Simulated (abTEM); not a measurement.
# Rocking curve of the 100 reflection of Ti₃AlN

Ti₃AlN (space group Pm3̄m, No. 221), a = 4.131 Å. A beam of 200 keV electrons is tilted in steps through the Bragg condition of 100 (1.0 on the axis, a tilt of 3.04 mrad), in a multislice simulation (abTEM) with the atoms at rest. It is also turned 46 mrad off the zone axis [001], so that at the Bragg condition 83 % or more of the intensity stays in the row of reflections through the direct beam and 100.

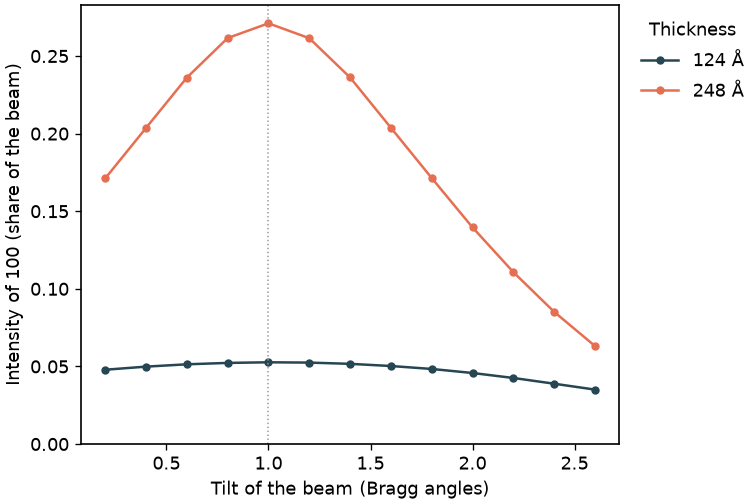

Behind 124 Å the curve is a single broad hump of 5.3 %. Behind 248 Å the highest value shown is 27 %, at the Bragg condition. The potential includes the change by bonding. With free atoms alone the curve for 248 Å would differ by up to 23 % of its highest value; such differences let electron diffraction measure bonding. The structure is taken as given: this run doesn't tell whether it is the form that the compound takes at room conditions.

Measured cost: 10 s on 1 thread of Arm Neoverse V2, shared host (abTEM, rocking curves, Ti3AlN).
